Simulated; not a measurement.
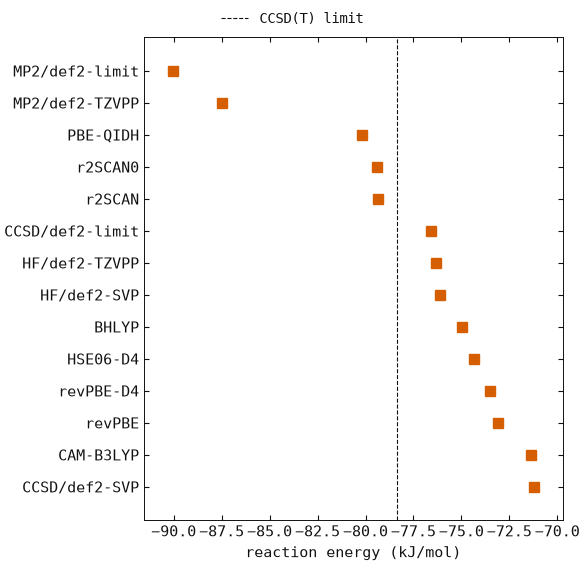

Electronic reaction energy of CH₇BOSi (C[SiH2]BO) + H₂Te ([TeH2]) → BH₃TeO (OB[TeH]) + CH₆Si (C[SiH3]) (SMILES in brackets) at several levels (functionals in def2-TZVPP unless a basis is named), isolated molecules at PBE0-D4 triple-zeta geometries, minima by their frequencies, no zero-point or thermal terms. The line is frozen-core CCSD(T) at the basis limit (MP2 extrapolated from triple and quadruple zeta, plus CCSD(T) less MP2 in a smaller set). PBE-QIDH holds a correlation term that converges slowly with the basis, so part of the distance to the limit is basis error. No dispersion term is added to PBE-QIDH, r2SCAN0, r2SCAN, BHLYP, revPBE and CAM-B3LYP. The distance of MP2/def2-TZVPP, HF/def2-SVP and CCSD/def2-SVP to the limit includes basis error. Core potentials past Kr.

What range do the values span, the line included?

Answer. From −90.0 kJ/mol (MP2/def2-limit) to −71.2 kJ/mol (CCSD/def2-SVP).

Give the values.

Answer.
```tsv
level	kJ/mol	less CCSD(T) limit
MP2/def2-limit	−90.0	−11.7
MP2/def2-TZVPP	−87.5	−9.1
PBE-QIDH	−80.2	−1.8
r2SCAN0	−79.4	−1.0
r2SCAN	−79.3	−1.0
CCSD/def2-limit	−76.6	1.8
HF/def2-TZVPP	−76.3	2.0
HF/def2-SVP	−76.1	2.3
BHLYP	−75.0	3.4
HSE06-D4	−74.3	4.0
revPBE-D4	−73.5	4.9
revPBE	−73.1	5.3
CAM-B3LYP	−71.4	7.0
CCSD/def2-SVP	−71.2	7.2
CCSD(T) limit	−78.4	0.0
```

Caveats: outer-core shells are correlated without core-valence functions, which makes the correlated values less sure; spin-orbit coupling is left out, and with Te it can shift these values; one conformer of each flexible molecule.
